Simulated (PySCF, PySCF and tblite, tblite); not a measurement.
# C₁₂H₁₆: conformers and averaged spectra

Aim: find the conformers of C₁₂H₁₆ (`c1ccc(C2CCCCC2)cc1`), weigh them, and average their properties.

Programs: PySCF 2.14.0 with density-fitted response routines of our own, and tblite 0.8.0. All values are computed, except where a source is named. Atoms count from 0 throughout.

## Step 1: The starting structure

28 atoms, charge 0, multiplicity 1; geometry from: MMFF94s geometry.

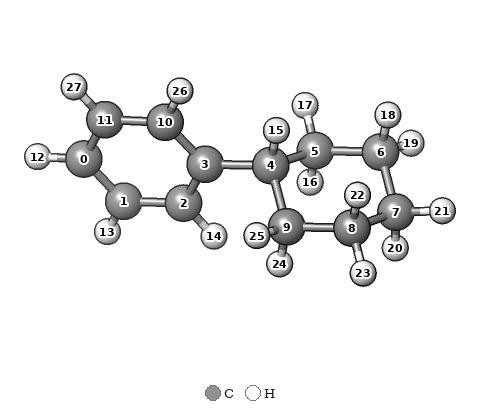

The starting geometry (carbon grey, hydrogen white), atoms numbered.

## Step 2: GFN2-xTB relaxation, conformer 1

The job: settings as JSON, then the geometry in Å.

```
{"job": {"xc": "GFN2-xTB", "basis": "xTB", "kind": "relax"}, "charge": 0, "multiplicity": 1}
C      4.019200    -0.131800    -0.083200
C      3.141100    -1.051200    -0.669000
C      1.773400    -0.903100    -0.526900
C      1.227600     0.194400     0.169700
C     -0.271400     0.377500     0.340300
C     -0.924300    -0.780700     1.106400
C     -2.423900    -0.569500     1.263400
C     -3.101500    -0.350700    -0.075600
C     -2.463700     0.788200    -0.856400
C     -0.967700     0.588500    -1.020200
C      2.109900     1.110000     0.752000
C      3.490700     0.951400     0.625700
H      5.080500    -0.249700    -0.172900
H      3.550500    -1.902900    -1.213600
H      1.106100    -1.627400    -0.987500
H     -0.438200     1.293700     0.934800
H     -0.745400    -1.730900     0.598300
H     -0.461000    -0.878000     2.101000
H     -2.608100     0.297600     1.919700
H     -2.860100    -1.440500     1.773900
H     -3.049500    -1.270100    -0.668100
H     -4.173100    -0.143900     0.077700
H     -2.648000     1.744500    -0.320200
H     -2.946700     0.868900    -1.843900
H     -0.792500    -0.267000    -1.679800
H     -0.544800     1.460100    -1.528800
H      1.733600     1.969600     1.310300
H      4.166600     1.680300     1.079000
```

Command:

```console
> OMP_NUM_THREADS=1 python ens_run.py task.json out
```

One launch serves the whole session.

What it wrote:

```text
step      E/eV     max force
  0    -921.48970    1.080
  1    -921.52701    0.400
  2    -921.53872    0.235
  3    -921.54946    0.188
  4    -921.55292    0.110
  5    -921.55523    0.096
  6    -921.55781    0.119
  7    -921.56045    0.118
  8    -921.56287    0.113
  9    -921.56489    0.111
 10    -921.56669    0.113
 11    -921.56837    0.087
 12    -921.56978    0.074
 13    -921.57080    0.071
 14    -921.57151    0.051
 15    -921.57205    0.043
 16    -921.57249    0.046
 17    -921.57285    0.038
 18    -921.57285    0.038
 19    -921.57301    0.031
 20    -921.57331    0.024
 21    -921.57339    0.027
 22    -921.57363    0.037
 23    -921.57381    0.027
 24    -921.57391    0.026
 25    -921.57399    0.021
 26    -921.57405    0.015
 27    -921.57410    0.015
 28    -921.57414    0.010
 29    -921.57416    0.008
 30    -921.57418    0.008
 31    -921.57420    0.009
 32    -921.57422    0.009
 33    -921.57424    0.009
 34    -921.57426    0.010
 35    -921.57429    0.010
 36    -921.57430    0.007
 37    -921.57431    0.005
 38    -921.57431    0.003
```

The energy fell by 0.085 eV, and the atoms moved 0.04 Å (root mean square).

## Step 3: Shieldings, conformer 1: B97-2/6-31G*

The job: settings as JSON, then the geometry in Å.

```
{"job": {"xc": "B97-2", "basis": "6-31G*", "kind": "nmr", "pop": true}, "charge": 0, "multiplicity": 1}
C      3.977321    -0.126794    -0.079376
C      3.106986    -1.040283    -0.649099
C      1.740378    -0.876751    -0.515857
C      1.216590     0.201355     0.188527
C     -0.270890     0.388842     0.340321
C     -0.909815    -0.787007     1.088420
C     -2.407219    -0.556785     1.268504
C     -3.086090    -0.366892    -0.084707
C     -2.452772     0.798113    -0.839568
C     -0.955241     0.568526    -1.019782
C      2.101031     1.110558     0.754945
C      3.469355     0.950765     0.623962
H      5.044758    -0.254615    -0.183740
H      3.495296    -1.884635    -1.200439
H      1.076885    -1.599614    -0.967439
H     -0.444742     1.297720     0.928308
H     -0.751372    -1.708941     0.525805
H     -0.428112    -0.904204     2.062073
H     -2.567048     0.333667     1.881368
H     -2.851417    -1.406076     1.792419
H     -2.979182    -1.280689    -0.674122
H     -4.153349    -0.182701     0.056549
H     -2.614152     1.722361    -0.279406
H     -2.928790     0.913005    -1.815941
H     -0.797545    -0.322532    -1.630319
H     -0.505898     1.415126    -1.544314
H      1.714100     1.956250     1.306548
H      4.140034     1.669587     1.072376
```

What it wrote:

```text
coarse grid: 22952 points
cycle   1  E = -466.7943991843  dE =  1.773e+00  |g| = 5.282e-01  |ddm| = 4.904e+00
cycle   2  E = -466.7858610771  dE =  8.538e-03  |g| = 5.770e-01  |ddm| = 1.286e+00
cycle   3  E = -466.8750006169  dE = -8.914e-02  |g| = 5.339e-02  |ddm| = 6.981e-01
cycle   4  E = -466.8755283784  dE = -5.278e-04  |g| = 2.630e-02  |ddm| = 9.642e-02
cycle   5  E = -466.8756889269  dE = -1.605e-04  |g| = 9.707e-03  |ddm| = 3.926e-02
cycle   6  E = -466.8757111397  dE = -2.221e-05  |g| = 3.793e-03  |ddm| = 1.403e-02
cycle   7  E = -466.8757151639  dE = -4.024e-06  |g| = 3.040e-04  |ddm| = 4.624e-03
final grid: 220448 points
cycle   8  E = -466.7612286167  dE = -9.515e-05  |g| = 4.455e-03  |ddm| = 5.099e-02
cycle   9  E = -466.7612288318  dE = -2.151e-07  |g| = 4.537e-03  |ddm| = 1.094e-02
cycle  10  E = -466.7612343439  dE = -5.512e-06  |g| = 5.997e-04  |ddm| = 5.444e-03
cycle  11  E = -466.7612344122  dE = -6.832e-08  |g| = 3.168e-04  |ddm| = 1.087e-03
cycle  12  E = -466.7612344388  dE = -2.656e-08  |g| = 9.663e-05  |ddm| = 4.309e-04
cycle  13  E = -466.7612344411  dE = -2.327e-09  |g| = 2.922e-05  |ddm| = 1.386e-04
cycle  14  E = -466.7612344413  dE = -2.219e-10  |g| = 2.175e-06  |ddm| = 3.702e-05
converged SCF energy = -466.7612344413

GIAO shielding tensors (ppm)
atom      isotropic    diamagn.    paramagn.     s11        s22        s33       span
  0 C       77.918     255.079    -177.161    -14.342     62.790    185.305    199.648
  1 C       75.547     256.805    -181.258    -19.459     61.906    184.192    203.651
  2 C       78.075     264.100    -186.026    -14.467     63.204    185.487    199.954
  3 C       57.703     252.251    -194.548    -19.106     11.121    181.094    200.199
  4 C      148.691     246.225     -97.535    132.523    145.973    167.576     35.053
  5 C      159.362     246.981     -87.619    148.677    159.501    169.909     21.232
  6 C      166.792     243.358     -76.567    163.946    168.117    168.312      4.366
  7 C      167.385     242.852     -75.467    164.089    166.884    171.183      7.094
  8 C      166.794     243.510     -76.716    163.948    168.116    168.319      4.371
  9 C      159.401     247.203     -87.802    148.749    159.529    169.925     21.176
 10 C       75.419     262.072    -186.653    -13.741     71.879    168.118    181.859
 11 C       75.459     256.007    -180.548    -18.458     61.427    183.408    201.866
 12 H       25.325      24.887       0.438     21.740     26.500     27.735      5.996
 13 H       25.188      28.712      -3.524     21.354     25.731     28.480      7.126
 14 H       25.240      36.009     -10.769     20.760     23.105     31.856     11.096
 15 H       29.987      35.099      -5.111     25.323     29.861     34.778      9.454
 16 H       30.797      33.642      -2.846     26.165     31.268     34.956      8.791
 17 H       30.529      32.299      -1.770     25.864     30.964     34.759      8.895
 18 H       30.943      30.727       0.216     27.230     29.194     36.404      9.174
 19 H       30.580      29.642       0.938     25.967     28.543     37.231     11.264
 20 H       30.982      29.991       0.991     28.111     28.408     36.428      8.317
 21 H       30.655      29.007       1.648     26.209     28.329     37.427     11.218
 22 H       30.942      30.865       0.077     27.229     29.193     36.405      9.176
 23 H       30.580      29.797       0.783     25.968     28.543     37.230     11.262
 24 H       30.795      33.843      -3.048     26.161     31.265     34.959      8.798
 25 H       30.528      32.542      -2.014     25.865     30.955     34.765      8.900
 26 H       25.373      33.882      -8.509     21.309     24.323     30.487      9.178
 27 H       25.272      26.985      -1.713     21.576     26.037     28.203      6.627
```

Run time: 40 s. Hardware: 1 thread of Arm Neoverse V2, shared host; peak memory 1 GiB.

This run: HOMO -6.39 eV, LUMO 0.30 eV; dipole 0.41 D.

## Step 4: Single-point energy, conformer 1: PBE0/def2-SVP

The job, as its differences from that of step 3:

```diff
@@ -1,2 +1,2 @@
-{"job": {"xc": "B97-2", "basis": "6-31G*", "kind": "nmr", "pop": true}, "charge": 0, "multiplicity": 1}
+{"job": {"xc": "PBE0", "basis": "def2-SVP", "kind": "sp"}, "charge": 0, "multiplicity": 1}
 C      3.977321    -0.126794    -0.079376
```

What it wrote:

```text
coarse grid: 22952 points
cycle   1  E = -465.8989495980  dE =  1.767e+00  |g| = 4.580e-01  |ddm| = 5.962e+00
cycle   2  E = -465.8968216589  dE =  2.128e-03  |g| = 4.934e-01  |ddm| = 1.325e+00
cycle   3  E = -465.9622053326  dE = -6.538e-02  |g| = 4.938e-02  |ddm| = 6.558e-01
cycle   4  E = -465.9626057647  dE = -4.004e-04  |g| = 2.744e-02  |ddm| = 1.072e-01
cycle   5  E = -465.9627845398  dE = -1.788e-04  |g| = 9.135e-03  |ddm| = 4.762e-02
cycle   6  E = -465.9628047599  dE = -2.022e-05  |g| = 3.194e-03  |ddm| = 1.447e-02
cycle   7  E = -465.9628075737  dE = -2.814e-06  |g| = 2.992e-04  |ddm| = 4.579e-03
final grid: 220448 points
cycle   8  E = -466.0370253136  dE = -8.255e-05  |g| = 1.010e-02  |ddm| = 8.277e-02
cycle   9  E = -466.0370195880  dE =  5.726e-06  |g| = 1.126e-02  |ddm| = 2.751e-02
cycle  10  E = -466.0370534888  dE = -3.390e-05  |g| = 1.213e-03  |ddm| = 1.466e-02
cycle  11  E = -466.0370538314  dE = -3.426e-07  |g| = 4.624e-04  |ddm| = 2.297e-03
cycle  12  E = -466.0370538862  dE = -5.473e-08  |g| = 1.343e-04  |ddm| = 6.872e-04
cycle  13  E = -466.0370538906  dE = -4.389e-09  |g| = 4.682e-05  |ddm| = 2.434e-04
cycle  14  E = -466.0370538911  dE = -5.750e-10  |g| = 4.275e-06  |ddm| = 6.919e-05
converged SCF energy = -466.0370538911
```

Run time: 25 s. Hardware: 1 thread of Arm Neoverse V2, shared host; peak memory 0.98 GiB.

This run: HOMO -6.87 eV, LUMO 0.04 eV; dipole 0.48 D.

## Step 5: The ensemble: properties at B97-2/6-31G*

The job: settings as JSON, then the geometry in Å.

```
{"job": {"study": "conf", "smiles": "c1ccc(C2CCCCC2)cc1", "search": {"seed": 6567, "n_embed": 90, "ff_keep": 18, "window": 3.0, "nmax": 10, "temps": [250, 273.15, 298.15, 323.15, 373.15], "t_ref": 298.15, "order": 0.001}, "level": {"nmr": {"xc": "B97-2", "basis": "6-31G*"}, "sp": {"xc": "PBE0", "basis": "def2-SVP"}}, "kind": "conf"}, "charge": 0, "multiplicity": 1}
C      3.977321    -0.126794    -0.079376
C      3.106986    -1.040283    -0.649099
C      1.740378    -0.876751    -0.515857
C      1.216590     0.201355     0.188527
C     -0.270890     0.388842     0.340321
C     -0.909815    -0.787007     1.088420
C     -2.407219    -0.556785     1.268504
C     -3.086090    -0.366892    -0.084707
C     -2.452772     0.798113    -0.839568
C     -0.955241     0.568526    -1.019782
C      2.101031     1.110558     0.754945
C      3.469355     0.950765     0.623962
H      5.044758    -0.254615    -0.183740
H      3.495296    -1.884635    -1.200439
H      1.076885    -1.599614    -0.967439
H     -0.444742     1.297720     0.928308
H     -0.751372    -1.708941     0.525805
H     -0.428112    -0.904204     2.062073
H     -2.567048     0.333667     1.881368
H     -2.851417    -1.406076     1.792419
H     -2.979182    -1.280689    -0.674122
H     -4.153349    -0.182701     0.056549
H     -2.614152     1.722361    -0.279406
H     -2.928790     0.913005    -1.815941
H     -0.797545    -0.322532    -1.630319
H     -0.505898     1.415126    -1.544314
H      1.714100     1.956250     1.306548
H      4.140034     1.669587     1.072376
```

What it wrote:

```text
conformer  sym    E(xTB)   E(DFT)   G(298.15 K)  weight  dipole/D
    1     Cs      0.000    0.000    0.000   1.0000    0.482

mean shielding (ppm) by class
class atoms           250 K   273.15 K   298.15 K   323.15 K   373.15 K
  0 C  0             77.918     77.918     77.918     77.918     77.918
  1 C  1,11          75.503     75.503     75.503     75.503     75.503
  2 C  2,10          76.747     76.747     76.747     76.747     76.747
  3 C  3             57.703     57.703     57.703     57.703     57.703
  4 C  4            148.691    148.691    148.691    148.691    148.691
  5 C  5,9          159.382    159.382    159.382    159.382    159.382
  6 C  6,8          166.793    166.793    166.793    166.793    166.793
  7 C  7            167.385    167.385    167.385    167.385    167.385
  8 H  12            25.325     25.325     25.325     25.325     25.325
  9 H  13,27          25.23      25.23      25.23      25.23      25.23
 10 H  14,26         25.307     25.307     25.307     25.307     25.307
 11 H  15            29.987     29.987     29.987     29.987     29.987
 12 H  16,24         30.796     30.796     30.796     30.796     30.796
 13 H  17,25         30.529     30.529     30.529     30.529     30.529
 14 H  18,22         30.943     30.943     30.943     30.943     30.943
 15 H  19,23          30.58      30.58      30.58      30.58      30.58
 16 H  20            30.982     30.982     30.982     30.982     30.982
 17 H  21            30.655     30.655     30.655     30.655     30.655
```

The search (ETKDG and KDG, MMFF94s, GFN2-xTB) embedded 90 structures, kept 4 distinct ones after the force field and 2 after xTB; 1 was carried on (window 3.0 kcal/mol at the search's own energies). Energies: PBE0/def2-SVP with D3(BJ).

Conformer by conformer (298 K):

```
no.  group  mirror pair  ΔE xTB  ΔE DFT    ΔG  weight (%)  μ (D)  C2–C3–C4–C5 (°)     A, B, C (GHz)
  1     Cs           no    0.00    0.00  0.00       100.0   0.48               62  2.48, 0.49, 0.49
```

Energies in kcal/mol. ΔG holds xTB vibrations and rotation, symmetry numbers and mirror pairs.

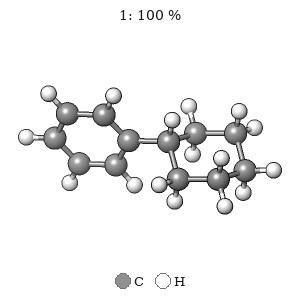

The one conformer.

Shifts against references run at the same level ($^{13}$C TMS 195.5, $^{1}$H TMS 32.53 ppm of shielding), by class of atoms, at 298 K:

| atoms | environment | average |
| --- | --- | --- |
| C3 | substituted aromatic carbon | 137.8 |
| C1, C11 | aromatic CH | 120.0 |
| C2, C10 | aromatic CH | 118.7 |
| C0 | aromatic CH | 117.5 |
| C4 | sp3 CH on an aromatic ring | 46.8 |
| C5, C9 | sp3 CH2 in a ring | 36.1 |
| C6, C8 | sp3 CH2 in a ring | 28.7 |
| C7 | sp3 CH2 in a ring | 28.1 |
| H13, H27 | hydrogen on an aromatic CH | 7.30 |
| H14, H26 | hydrogen on an aromatic CH | 7.22 |
| H12 | hydrogen on an aromatic CH | 7.21 |
| H15 | hydrogen on an sp3 CH on an aromatic ring | 2.54 |
| H17, H25 | hydrogen on an sp3 CH2 in a ring | 2.00 |
| H19, H23 | hydrogen on an sp3 CH2 in a ring | 1.95 |
| H21 | hydrogen on an sp3 CH2 in a ring | 1.88 |
| H16, H24 | hydrogen on an sp3 CH2 in a ring | 1.73 |
| H18, H22 | hydrogen on an sp3 CH2 in a ring | 1.59 |
| H20 | hydrogen on an sp3 CH2 in a ring | 1.55 |

Effective distances for nuclear Overhauser effects, ⟨r⁻⁶⟩^(−1/6) over all pairs of two classes (Å): H20···H21 1.77; H16···H17 1.98; H18···H19 1.98; H12···H13 2.47; H18···H21 2.47; H19···H20 2.47; H15···H17 2.48; H19···H21 2.49.

## Step 6: Summary of results

```
                               quantity                                                           value
                             conformers            1; the first in weight is no. 1 (Cs), 100 % at 298 K
                root-mean-square dipole                                                          0.48 D
averaged $^{13}$C shifts (B97-2/6-31G*)          137.8, 120.0, 118.7, 117.5, 46.8, 36.1, 28.7, 28.1 ppm
 averaged $^{1}$H shifts (B97-2/6-31G*)  7.30, 7.22, 7.21, 2.54, 2.00, 1.95, 1.88, 1.73, 1.59, 1.55 ppm
```

What this shows: The search found one conformer in the window, so the averages are its own values.
